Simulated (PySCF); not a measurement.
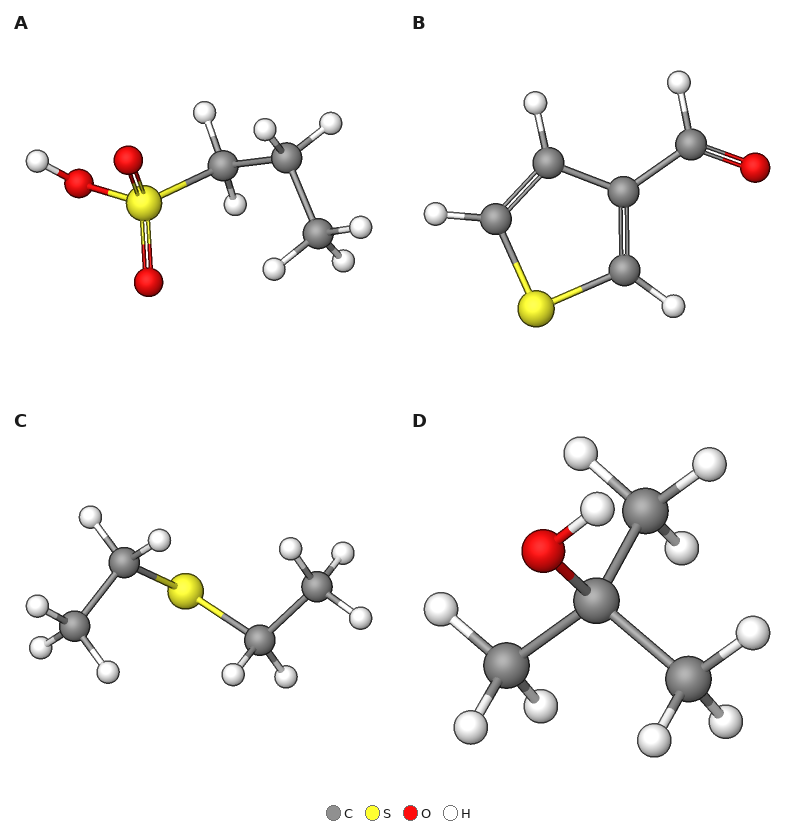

Source: calculation with PySCF.

```xyz
15
charge 0, multiplicity 1
C    -1.8620    0.3487   -0.2401
C    -0.9405   -0.8476   -0.0372
C     0.4674   -0.5486   -0.5125
S     1.2131    0.6046    0.6528
O     0.8232    1.9503    0.3851
O     1.0945    0.1180    1.9944
O     2.7735    0.4278    0.2351
H    -1.9764    0.5664   -1.3001
H    -1.4473    1.2258    0.2482
H    -2.8455    0.1452    0.1762
H    -1.3355   -1.7147   -0.5730
H    -0.8879   -1.0963    1.0246
H     0.4971   -0.0626   -1.4816
H     1.1089   -1.4230   -0.4980
H     3.3130    0.3139    1.0193
```

Question: Which panel shows the molecule in this file?

Answer: A. The file holds C3H8O3S, `CCCS(=O)(=O)O`.

Timing: 4 timed runs behind this (inputs of 11 to 15 atoms) needed 11 to 14 s of wall time each, on one thread (processor not recorded).
